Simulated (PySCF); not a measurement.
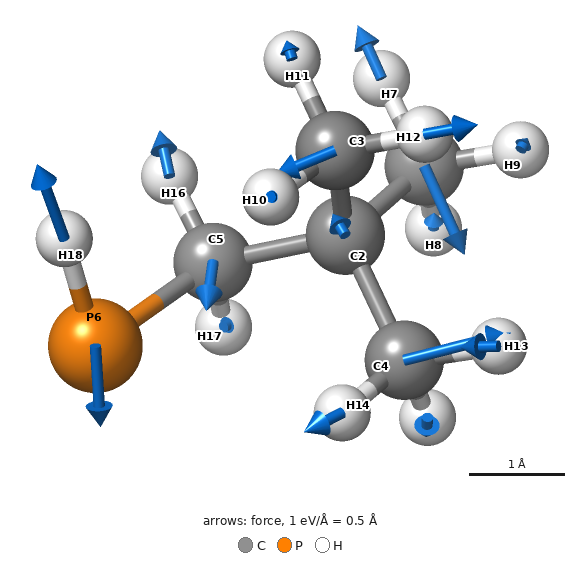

Starting geometry of C₅H₁₂P (charge −1) with the computed forces as blue arrows. A ball-and-stick model, seen at a tilt.

The start comes from GFN2-xTB. Its atoms were then displaced at random by about 0.01 Å.

All numbers below come from PBE0-D3(BJ)/def2-SVP geometry optimisation, gas phase (PySCF). 

What follows when this structure is relaxed?

Answer. It isn't relaxed: the largest force vector, on a C atom, is 2.38 eV/Å. The final displacements follow the starting forces only in part (cosine between the two patterns 0.48). The energy falls by 6.16 kcal/mol in 4 geometry steps. The atom that moves furthest after the best rigid fit is an H atom (0.15 Å). Largest moves by element: H 0.15 Å, C 0.06 Å, P 0.05 Å. Among the contacts that change: H–P 1.362 → 1.446 Å, C–H 1.067 → 1.104 Å, C–H 1.141 → 1.105 Å, C–C 1.507 → 1.527 Å. Among the angles between lasting bonds that change: P–C–H 107.8° → 111.2°, C–C–H 110.9° → 107.5°, C–C–H 110.6° → 107.3°.

Limits of the set-up: the basis has no diffuse functions, which an anion needs.

Cost: the PBE0-D3(BJ)/def2-SVP geometry optimisation behind this (18 atoms in its input) took 31 s of wall time on one thread of Intel Xeon 6975P-C, with a peak memory of 0.63 GiB. The host was shared with other jobs, which can slow a run.
